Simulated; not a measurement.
CH$_{4}$AlF$_{2}$Sn (charge +1)

Input file:

```
crystal:
  periodic: [false, false, false]
  atoms:
    - symbol: C
      position_ang: [-0.001520, -1.110872, 1.976836]
    - symbol: Al
      position_ang: [-0.144891, -2.660348, 0.869028]
    - symbol: F
      position_ang: [-1.197382, -3.095134, -0.435978]
    - symbol: F
      position_ang: [0.757944, -4.134195, 0.759367]
    - symbol: Sn
      position_ang: [-0.148551, -5.102173, -1.248703]
    - symbol: H
      position_ang: [-1.002551, -0.672818, 2.165076]
    - symbol: H
      position_ang: [0.477227, -1.365217, 2.943794]
    - symbol: H
      position_ang: [0.622550, -0.348123, 1.465311]
    - symbol: H
      position_ang: [0.963931, -3.949686, -2.066396]
basis:
  gaussian:
    orbitals: def2-TZVPD
total_charge: 1
hamiltonian:
  xc: {name: PBE0}
output: {forces: true, orbitals: {seedname: orbitals}}
```

Launched as:

```sh
dft run input.yaml --threads 2 --pin off --max-ram 4350MiB --events-out events.jsonl --progress --plain --runs-dir runs
```

Geometry: PBE-D3(BJ)/def2-SVP; core potentials replace the inner electrons of Sn.

Computed with isolated molecule in a Gaussian basis; Kohn-Sham density functional theory, functional PBE0.

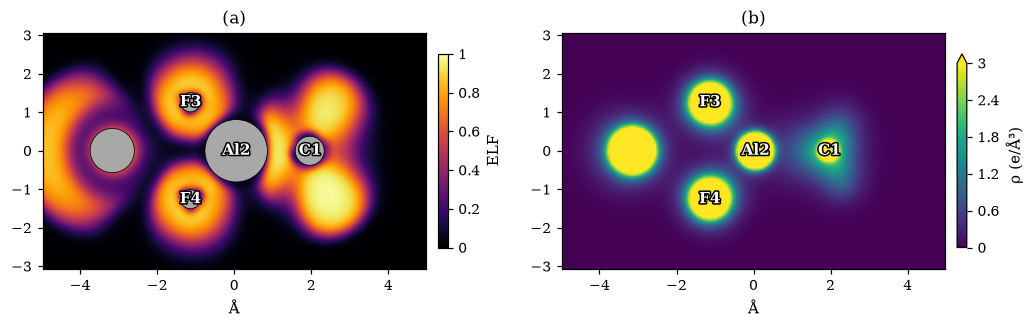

Figure 1. (a) ELF; (b) electron density on the plane of atoms F3, Al2 and F4. Grey discs cover the atomic cores in the ELF map.

What do the fields say about this system?

Answer.
- Atoms in the plane: C, Al and F.
- Al–F (1.73 Å): ρ at the midpoint is about 0.75 e/Å³; the ELF peaks at about 0.85 in the valence shell of F, 0.6 Å from its nucleus, and is about 0.40 at the midpoint.
- C–Al (1.91 Å): the density is about 0.77 e/Å³ at the midpoint; the ELF peaks at about 0.95 between the atoms (a polar covalent bond).
- The ELF also peaks beside F4 and F3, away from the bonds: lone-pair regions.

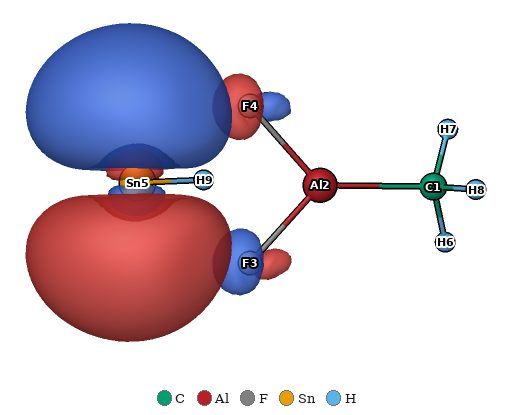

Figure 2. One frontier orbital at ±0.08 Å⁻³ᐟ² (red and blue are the two phases), seen at a tilt.

Which orbital is it: HOMO or LUMO?

Answer. The LUMO, at −7.01 eV. Its weight (Hirshfeld) is mainly on Sn5 (about 90 %).

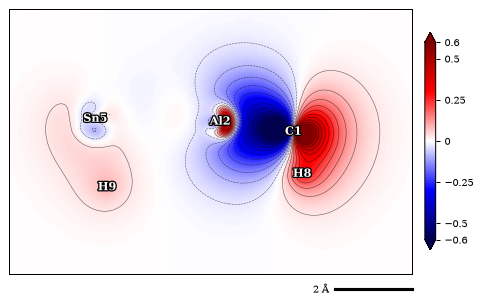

Figure 3. The HOMO−1 on the plane of atoms Al2, C1 and H8 (values in Å⁻³ᐟ²; the overall sign is arbitrary).

Where does this orbital lie, and at what energy?

Answer. By Hirshfeld shares it lies mainly on C1 (about 50 %) and Al2 (about 25 %). Its energy is −14.11 eV.

Cost: the run behind this (9 atoms in its input) took 10 s of wall time on 2 threads of Intel Xeon Platinum 8375C (Ice Lake). The host was shared with other jobs. The program was a development build.
